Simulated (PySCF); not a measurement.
# C5H10F2OSi (SMILES FC(F)[C@H]1C[SiH2]CCO1): what the fields show

```xyz
19

F     2.8869    1.4739    0.6185
C     1.8390    0.9944    1.3265
F     2.2559   -0.1039    1.9878
C     0.7038    0.6553    0.3741
C     1.0711   -0.4864   -0.5718
Si   -0.4335   -0.9706   -1.6004
C    -1.8497   -0.8615   -0.3558
C    -1.6492    0.3586    0.5433
O    -0.4001    0.3721    1.1908
H     1.5256    1.7497    2.0676
H     0.5146    1.5814   -0.2104
H     1.3804   -1.3507    0.0386
H     1.9310   -0.1976   -1.1954
H    -0.2976   -2.3325   -2.2000
H    -0.6465    0.0221   -2.7025
H    -1.8517   -1.7728    0.2657
H    -2.8306   -0.8067   -0.8550
H    -1.7784    1.2921   -0.0438
H    -2.4004    0.3783    1.3479
```

Geometry: PBE0-D3(BJ)/def2-SVP.

Method: PBE0/pcSseg-1, SCF density, gas phase, non-relativistic in PySCF.

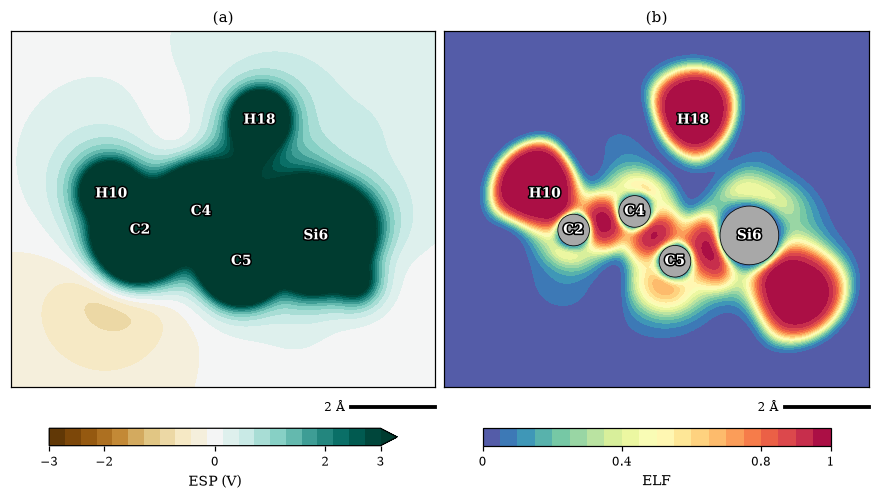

Figure 1. (a) electrostatic potential; (b) ELF on the plane of atoms C2, C4 and C5. Grey discs cover the atomic cores in the ELF map.

Interpret the plot.

Answer. The plane passes through C, Si and H nuclei.
C–C (1.52 Å): the ELF peaks at about 1 between the atoms, as expected for localised, covalent bonding.
C–Si (1.89 Å): the ELF peaks at about 0.95 between the atoms: a shared electron pair.
C–H (1.10 Å): the ELF climbs to about 1 towards the hydrogen, as it does in any bond to H; a covalent bond by its length.
In this plane, outside the dense part of the molecule, the potential is most negative (−0.8 V) near F3, which lies off the plane.

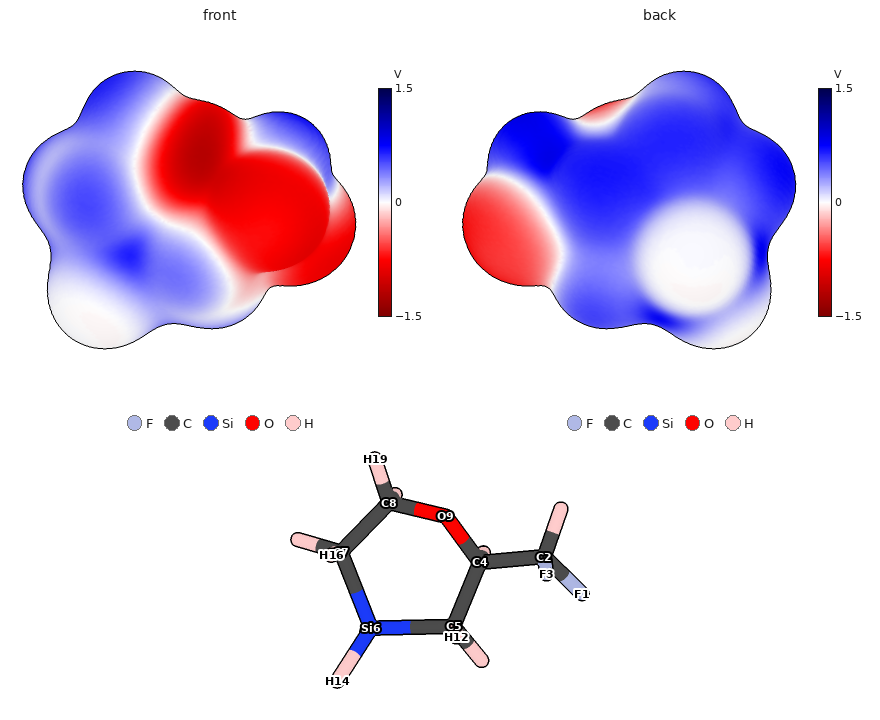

Figure 2. The molecular electrostatic potential painted on the density surface at 0.001 e/bohr³, seen from the front and from behind; the colour scale runs from red (negative) to blue (positive). The bare structure is drawn below in the same view.

Where is the surface potential most negative and most positive?

Answer. The most negative region (about −1.1 V) lies over O9, the most positive (about +0.8 V) over C2, Si6 and H10. O9 is a likely acceptor of a hydrogen bond.

How polar is the molecule by this calculation?

Answer. Its dipole moment is 2.42 D.

Timing: the PBE0/pcSseg-1 NMR shielding run behind this (19 atoms in its input) needed 85 s (wall time) on one thread of Arm Neoverse N1, with a peak memory of 0.92 GiB. The host was shared with other jobs.
